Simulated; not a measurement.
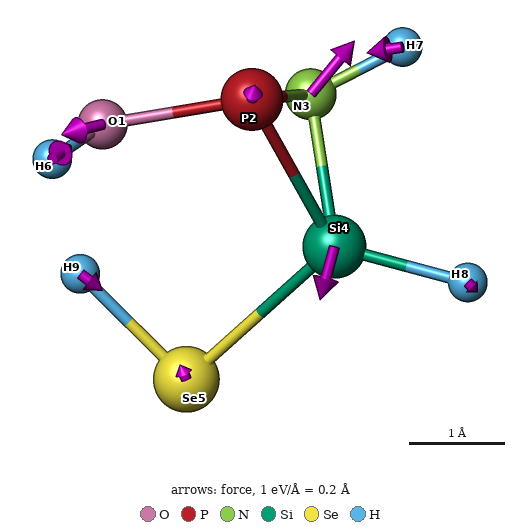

Starting geometry of SiPNH4SeO with the computed forces as purple arrows. The picture is a ball-and-stick view, seen at a tilt.

The run was meant to prepare an end point of a later path (torsion) calculation, from a guessed geometry; whether the relaxed structure still is that end point isn't judged here.

All numbers below come from RKS PBE-D4/def2-mTZVP.

Input
```yaml
crystal:
  periodic: [false, false, false]
  atoms:
    - { symbol: O, position_ang: [0.3675, 1.905, -0.0994] }
    - { symbol: P, position_ang: [1.2316, 0.7077, 0.6852] }
    - { symbol: "N", position_ang: [1.276, -0.3396, -0.7934] }
    - { symbol: Si, position_ang: [-0.0573, -0.905, 0.0936] }
    - { symbol: Se, position_ang: [-2.0396, -0.228, -0.9584] }
    - { symbol: H, position_ang: [-0.0515, 2.5136, 0.6246] }
    - { symbol: H, position_ang: [2.088, -1.0415, -0.5998] }
    - { symbol: H, position_ang: [0.1057, -2.2525, 0.6298] }
    - { symbol: H, position_ang: [-1.38354, 1.16804, -1.31523] }
basis:
  gaussian: { orbitals: def2-mTZVP }
hamiltonian:
  xc: pbe
  dispersion: d4
relax:
  f_tol: 0.015
  max_steps: 40
```

Launched with:
```bash
dft run input.yaml --threads 2 --pin off --max-ram 3072MiB --backend cpu --events-out ev --progress --plain --runs-dir out
```

Question: What follows when this structure is relaxed?

Answer: It isn't relaxed: the largest force vector, on N3, is 3.68 eV/Å. The final displacements follow the starting forces only in part (cosine between the two patterns 0.41). Over 13 accepted moves (17 points after the start) the energy falls by 94.7 kJ/mol. The largest force component goes from 3.5 to 0.0074 eV/Å. The line search rejected the trial steps at points 5, 9, 11, 16 of the run, counted from 0. The atom that moves furthest after the best rigid fit is H6 (0.81 Å). Largest moves by element: H 0.81 Å, N 0.50 Å, Se 0.38 Å, P 0.28 Å, O 0.20 Å, Si 0.14 Å. Among the contacts that change: P2–Si4 2.148 → 2.244 Å, Se5–H9 1.583 → 1.494 Å, N3–H7 1.091 → 1.020 Å, Si4–Se5 2.344 → 2.282 Å. Bond angles that change, for instance: Si4–N3–H7 106.1° → 145.7°, P2–N3–H7 104.2° → 130.4°, Se5–Si4–H8 121.7° → 108.3°. Among other motions, torsion angles change about O1–P2 by about 65°. The run took 57 s on 2 threads of Arm Neoverse V2, with other jobs on the host, peak memory 0.19 GiB.
